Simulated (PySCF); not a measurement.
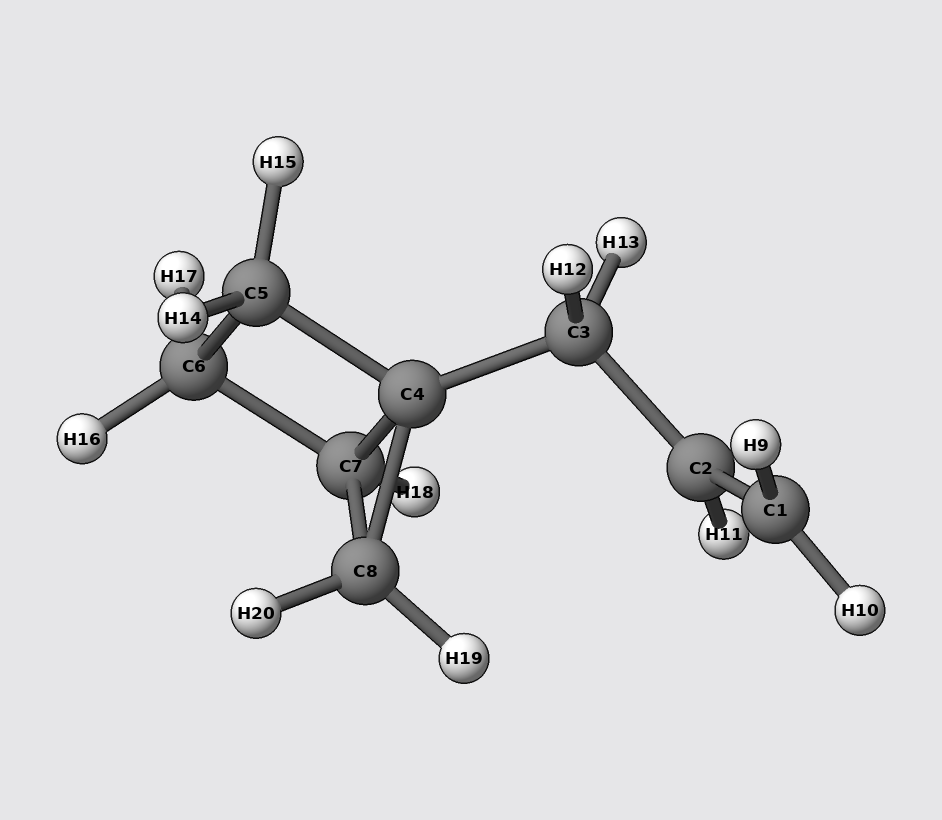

The questions are on isotropic NMR shieldings of the C atoms. Geometry: an image of a reaction path computed with GFN2-xTB, not a minimum. Method: GIAO PBE0/pcSseg-1 NMR shielding, non-relativistic, gas phase (PySCF 2.14.0).

Which C atom is the most shielded (lowest chemical shift)?

Answer. C7 (166.9 ppm).

Which C atom is the least shielded (highest chemical shift)?

Answer. C2 (41.4 ppm).

How wide is the range of C shifts?

Answer. 125.5 ppm.

Give the isotropic NMR shieldings of the C atoms atom by atom.

| atom | σ (ppm) |
| --- | --- |
| C1 | 66.0 |
| C2 | 41.4 |
| C3 | 147.0 |
| C4 | 159.3 |
| C5 | 157.3 |
| C6 | 162.8 |
| C7 | 166.9 |
| C8 | 164.8 |

Time and hardware: the PBE0/pcSseg-1 NMR shielding run behind this took 43 s of wall time on one thread of Intel Xeon Platinum 8259CL. Shared host.
